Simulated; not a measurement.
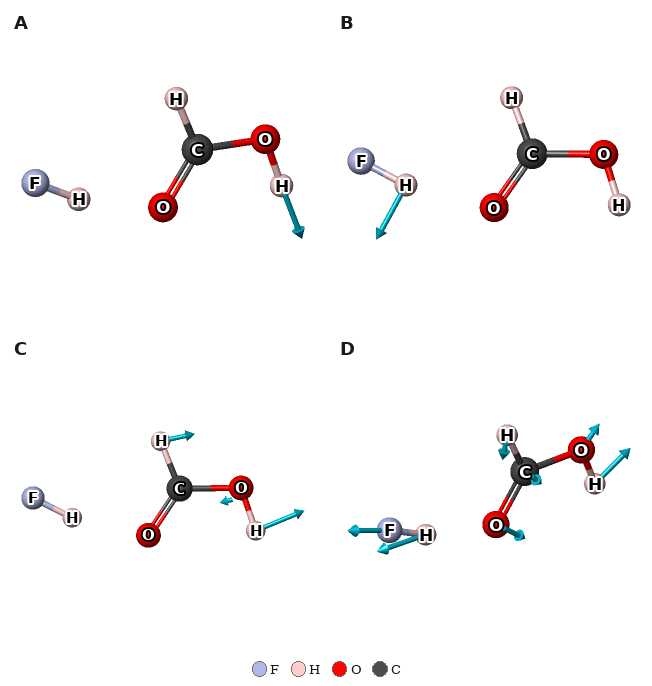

4 normal modes of one molecule or complex, as arrows. Harmonic vibrations computed with RKS PBE0-D4/def2-TZVP at a stationary point of the same level.

> Match the panels to the wavenumbers 229 cm⁻¹, 803 cm⁻¹, 1184 cm⁻¹, 3757 cm⁻¹.

A: 3757 cm⁻¹, O–H stretching
B: 803 cm⁻¹
C: 1184 cm⁻¹
D: 229 cm⁻¹

The PBE0-D4/def2-TZVP vibrational analysis behind this (7 atoms in its input) took 34 s (wall time) on 4 threads of Intel Xeon Platinum 8488C. The host was shared, so the time is rough. The program was a development build.
